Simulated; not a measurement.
**CH4AlB2Cl: density, localisation and related maps**

Input

```
crystal:
  periodic: [false, false, false]
  atoms:
    - { symbol: Cl, position_ang: [-1.7272, -2.3659, 1.2567] }
    - { symbol: B, position_ang: [-0.7443, -0.9846, 0.5163] }
    - { symbol: B, position_ang: [0.7781, -0.9304, -0.207] }
    - { symbol: C, position_ang: [0.8051, 0.6502, -0.4661] }
    - { symbol: Al, position_ang: [-1.0064, 1.0229, 0.2295] }
    - { symbol: H, position_ang: [1.6319, -1.7378, -0.4056] }
    - { symbol: H, position_ang: [1.5554, 1.177, 0.0971] }
    - { symbol: H, position_ang: [-1.66524, 2.30165, -0.32033] }
    - { symbol: H, position_ang: [-2.0294, 2.2496, 0.5184] }
basis:
  gaussian: { orbitals: def2-SVP }
hamiltonian:
  xc: cam_b3lyp
  dispersion: d4
relax:
  f_tol: 0.02
  max_steps: 50
output:
  orbitals: {}
```

Run with:

```sh
dft run input.yaml --threads 2 --pin off --max-ram 3072MiB --backend cpu --events-out ev --progress --plain --runs-dir out
```

The fields are those of the run's last geometry, not of the input's.

At this geometry the atoms fall into two loosely joined parts.

These are results of RKS CAM-B3LYP-D4/def2-SVP, not measurements.

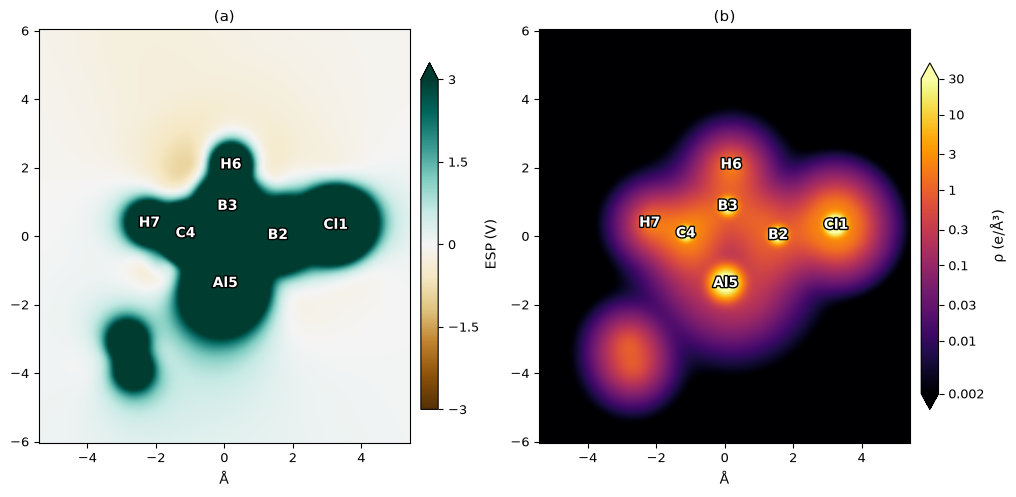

Figure 1. (a) electrostatic potential; (b) total electron density on the plane of atoms B2, B3 and H6.

What does the map show?

Answer.
- The plane passes through Cl, B, C, Al and H nuclei.
- C–B (1.47 Å): ρ is about 1.6 e/Å³ halfway.
- B–B (1.70 Å): ρ is about 0.99 e/Å³ halfway.
- B–Cl (1.71 Å): ρ at the midpoint is about 1.4 e/Å³.
- C–Al (1.86 Å): ρ is about 0.71 e/Å³ halfway.
- Al–B (2.07 Å): ρ is about 0.48 e/Å³ halfway.
- In this plane, outside the dense part of the molecule, the potential is most negative (−0.9 V) near H6.

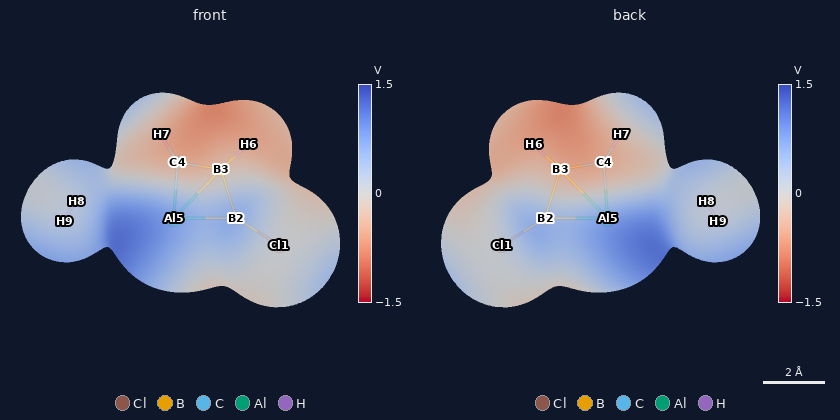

Figure 2. The electrostatic potential painted on the density surface at 0.001 e/bohr³, seen from the front and from behind; red is negative and blue positive.

Describe the electrostatic potential map.

Answer. The most negative region (about −0.8 V) lies over H6, the most positive (about +1.2 V) over Al5. Cl1 shows a σ-hole: about +0.4 V at the tip opposite its bond, against about −0.1 V on its flanks.

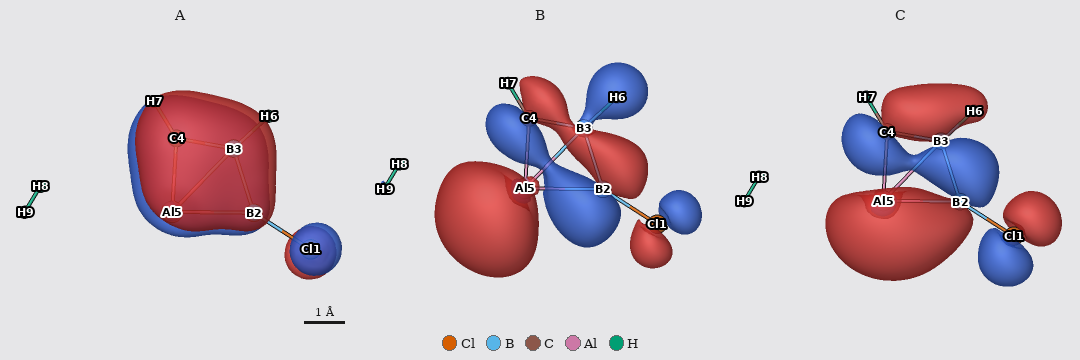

Figure 3. Three frontier orbitals at ±0.08 Å⁻³ᐟ² (red and blue are the two phases), in no order.

Order the three orbitals by energy and name them.

Answer. A is the HOMO−1 (−8.30 eV). Its weight (Hirshfeld) is mainly on C4 (about 40 %), B3 (about 25 %), Al5 (about 20 %) and B2 (about 10 %); π-bonding across C4–B3. C is the HOMO (−7.73 eV). Its weight (Hirshfeld) is mainly on Al5 (about 40 %), B2 (about 20 %), B3 (about 15 %), Cl1 (about 10 %) and C4 (about 10 %). B is the LUMO (−1.46 eV). By Hirshfeld shares it lies mainly on Al5 (about 50 %), B2 (about 20 %), C4 (about 10 %), B3 (about 5 %) and Cl1 (about 5 %).

What is the HOMO–LUMO gap?

Answer. 6.27 eV between the orbital energies.

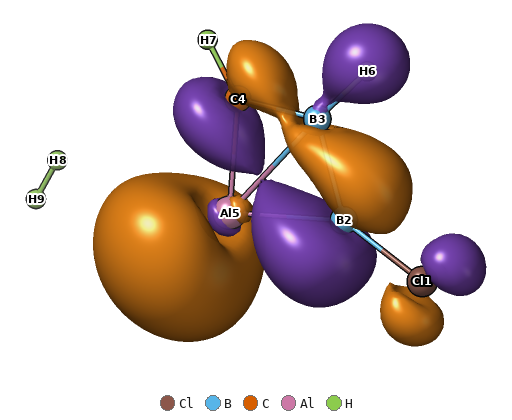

Figure 4. One frontier orbital at ±0.1 Å⁻³ᐟ² (orange and purple are the two phases), seen at a tilt.

Which orbital is it: HOMO or LUMO?

Answer. The LUMO, at −1.46 eV. By Hirshfeld shares it lies mainly on Al5 (about 50 %), B2 (about 20 %), C4 (about 10 %), B3 (about 5 %) and Cl1 (about 5 %).

Run time: the CAM-B3LYP-D4/def2-SVP relaxation behind this (9 atoms in its input) took 88 s on 2 threads of Intel Xeon Platinum 8488C (Sapphire Rapids), with a peak memory of 0.28 GiB. The host was shared, and the program was a development build.
